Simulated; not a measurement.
## Electronic structure of GeH₄O₂ in real space

```xyz
7

Ge    0.0070   -0.2843    0.3485
H     0.0320   -0.2459    1.8976
O     1.6556   -0.4771   -0.3623
H     2.2670    0.1836    0.0151
O    -0.6848    1.3264   -0.0848
H    -0.8040    1.3951   -1.0511
H    -0.7835   -1.4568   -0.2856
```

All numbers below come from RKS revPBE-D4/def2-SVP.

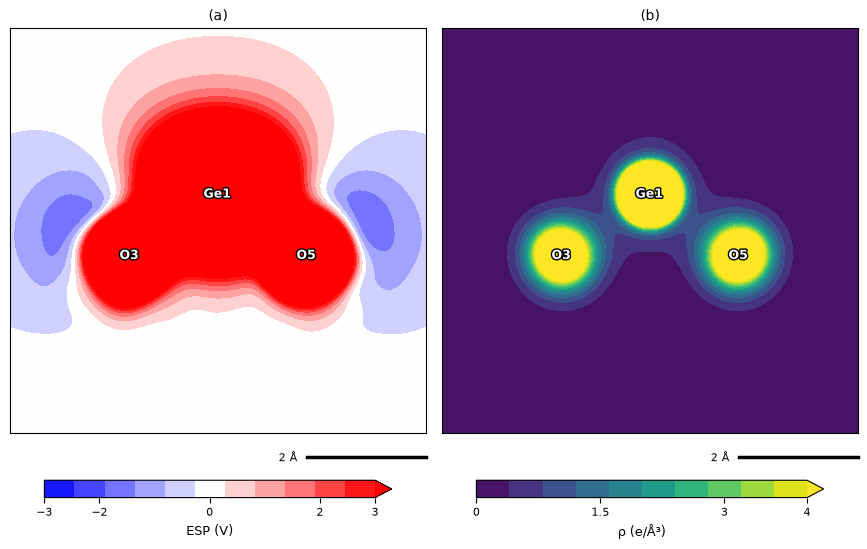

Figure 1. (a) electrostatic potential; (b) electron density on the plane of atoms O3, Ge1 and O5.

Describe what can be read from this map.

- Atoms in the plane: Ge and O.
- Ge–O (1.81 Å): the density is about 0.91 e/Å³ at the midpoint.
- In this plane, outside the dense part of the molecule, the potential is most negative (−1.8 V) near O3 and O5.

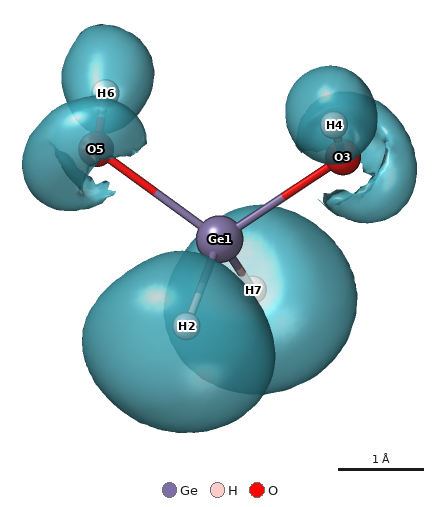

Figure 2. Isosurface of the ELF at 0.85 (cyan), seen at a tilt. Only the valence region is drawn (cores and ρ < 0.01 e/Å³ removed).

What do the ELF domains correspond to?

The ELF exceeds this value in four regions around hydrogen nuclei and two lobes on O, pointing away from the bonds (lone pairs, which may merge into one lobe).


Ge–O (1.81 Å): the ELF peaks at about 0.85 in the valence shell of O, 0.6 Å from its nucleus, and is about 0.35 at the midpoint. O–H (0.98 Å): the ELF climbs to about 1 towards the hydrogen, as it does in any bond to H: a covalent bond by its length.

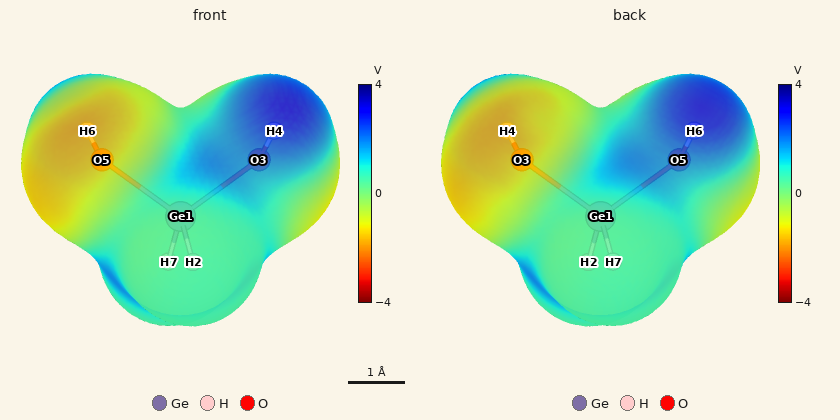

Figure 3. The electrostatic potential painted on the density surface at 0.004 e/bohr³, seen from the front and from behind; red is negative and blue positive.

Which sites attract a positive test charge, and which a negative one?

A positive charge is drawn to the negative regions and a negative charge to the positive ones. The most negative region (about −1.7 V) lies over O3 and O5, the most positive (about +2.9 V) over H4 and H6.

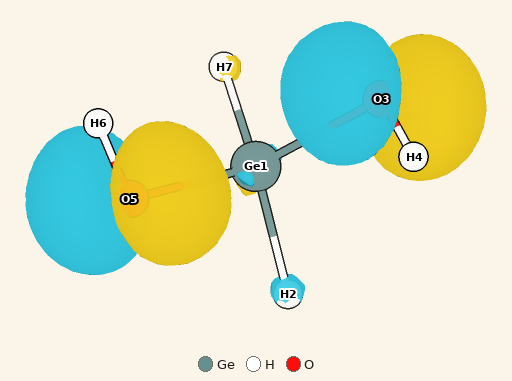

Figure 4. The HOMO at ±0.15 Å⁻³ᐟ² (yellow and cyan are the two phases), seen from one side.

What is the character of this orbital?

It lies mainly on O3 (about 40 %), O5 (about 40 %) and Ge1 (about 10 %); largely a combination of lone pairs on O3 and O5. Its energy is −6.67 eV.

Time and hardware: the revPBE-D4/def2-SVP relaxation behind this (7 atoms in its input) took 13 s of wall time on one thread of Intel Xeon 6975P-C (Granite Rapids), with a peak memory of 0.16 GiB. The command was `dft run input.yaml --threads 1 --pin off --max-ram 2048MiB --backend cpu --events-out ev --progress --plain --runs-dir out`. The host was shared, and the program was a development build.
